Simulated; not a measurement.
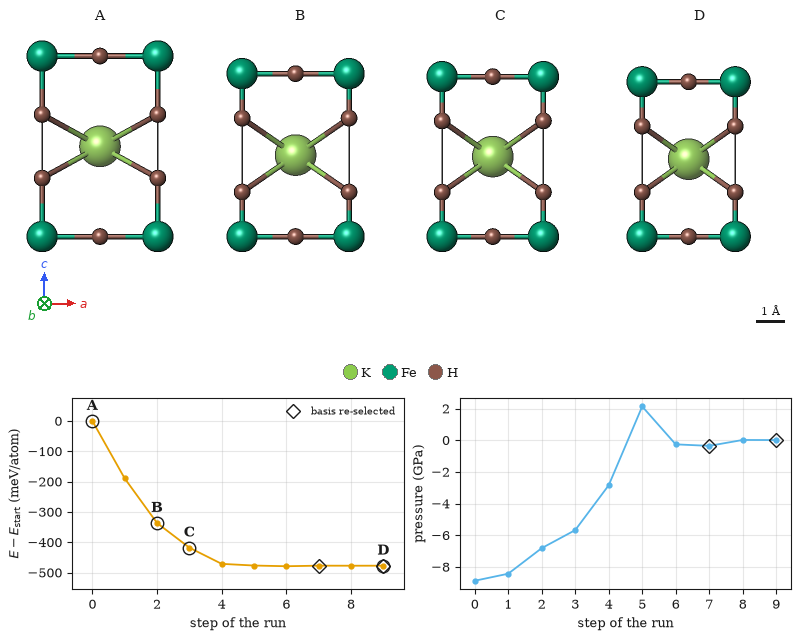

Frames of a relaxation of a crystal of KFeH4 (a generated structure, set up in P4/mmm) (coarse preliminary run), marked on the history of the run. A ball-and-stick model of the cell of the calculation, seen along the b axis.

Level of theory: DFT PBE, scalar-relativistic, plane waves, PAW.

Input file:
```yaml
crystal:
  lattice:
    - [4.15956838, 0.0, 0.0]
    - [0.0, 4.15956838, 0.0]
    - [0.0, 0.0, 6.48863699]
  atoms:
    - { symbol: K, position: [0.5, 0.5, 0.5] }
    - { symbol: Fe, position: [0.0, 0.0, 0.0], spin: 4.0 }
    - { symbol: H, position: [0.0, 0.0, 0.67623522] }
    - { symbol: H, position: [0.5, 0.0, 0.0] }
    - { symbol: H, position: [0.0, 0.5, 0.0] }
    - { symbol: H, position: [0.0, 0.0, 0.32376478] }
basis:
  ecutwfc: 420
kpoints:
  mp_grid: { grid: [4, 4, 4] }
hamiltonian:
  xc: pbe
scf:
  occupations: { method: gaussian, width: 0.1 }
  lower_state_search: "off"
output:
  forces: true
  stress: true
  eigenvalues: true
  populations: true
magnetization:
  spin_polarized: true
relax:
  adjacent_minimum: "off"
  f_tol: 0.04
  max_steps: 70
  cell: { stress_tol: 0.4 }
```

Run as
```bash
dft run input.yaml --threads 1 --pin off --max-ram 2560MiB --backend cpu --events-out ev --progress --plain --runs-dir out
```

### What happens along the run?

The largest moves relative to the cell, 0.21 Å, are those of H3 and H6. H6 goes along −c. K and Fe stay in place. The drawn cell changes as follows: a = b 4.160 → 3.346 Å (−19.6 %), c 6.489 → 5.562 Å (−14.3 %); the volume changes by −44.6 %. Among the contacts that change: K1–K1 4.160 → 3.346 Å, K1–H3 3.156 → 2.647 Å, Fe2–H3 2.101 → 1.593 Å, Fe2–H4 2.080 → 1.673 Å. The space group stays P4/mmm (No. 123). The energy falls by 477 meV per atom in 7 accepted moves (9 points after the start). Largest force component: 1.2 eV/Å at the start, 0.0006 eV/Å at the end. The pressure goes from −8.87 to 0.01 GPa. The SCF was repeated twice at an unchanged geometry on a basis and grid sized afresh for the cell, which shifted the energy by 1.9 meV per atom at most. The run may lie on a higher electronic state than the lowest, so the end point isn't shown to be the ground-state structure. Cost: 2.5 min on 1 thread of Arm Neoverse V1 (shared host), peak memory 0.5 GiB. From step 0 to 2: H atoms move most (0.30 Å), volume −23.0 %, energy −336 meV per atom. From step 2 to 3: H atoms move most (0.02 Å), volume −11.9 %, energy −81.2 meV per atom. From step 3 to 9: H atoms move most (0.05 Å), volume −18.3 %, energy −59.5 meV per atom.

```json
{"step": "0", "E − E(0), meV/atom": "0.00", "largest force component, eV/Å": "1.2237", "pressure, GPa": "-8.87", "volume, Å³/atom": "18.711", "note": ""}
{"step": "1", "E − E(0), meV/atom": "-189.37", "largest force component, eV/Å": "1.1105", "pressure, GPa": "-8.43", "volume, Å³/atom": "16.426", "note": ""}
{"step": "2", "E − E(0), meV/atom": "-336.31", "largest force component, eV/Å": "0.1775", "pressure, GPa": "-6.81", "volume, Å³/atom": "14.417", "note": ""}
{"step": "3", "E − E(0), meV/atom": "-417.56", "largest force component, eV/Å": "0.2347", "pressure, GPa": "-5.67", "volume, Å³/atom": "12.697", "note": ""}
{"step": "4", "E − E(0), meV/atom": "-470.95", "largest force component, eV/Å": "0.0578", "pressure, GPa": "-2.84", "volume, Å³/atom": "11.159", "note": ""}
{"step": "5", "E − E(0), meV/atom": "-476.52", "largest force component, eV/Å": "0.1757", "pressure, GPa": "2.13", "volume, Å³/atom": "10.067", "note": ""}
{"step": "6", "E − E(0), meV/atom": "-478.81", "largest force component, eV/Å": "0.0297", "pressure, GPa": "-0.26", "volume, Å³/atom": "10.452", "note": ""}
{"step": "7", "E − E(0), meV/atom": "-476.95", "largest force component, eV/Å": "0.0294", "pressure, GPa": "-0.35", "volume, Å³/atom": "10.452", "note": "same geometry, new basis"}
{"step": "8", "E − E(0), meV/atom": "-477.10", "largest force component, eV/Å": "0.0005", "pressure, GPa": "0.02", "volume, Å³/atom": "10.375", "note": ""}
{"step": "9", "E − E(0), meV/atom": "-477.03", "largest force component, eV/Å": "0.0006", "pressure, GPa": "0.01", "volume, Å³/atom": "10.375", "note": "same geometry, new basis"}
```

Limits of the set-up: the k-point mesh is coarse for a cell with partly filled bands.
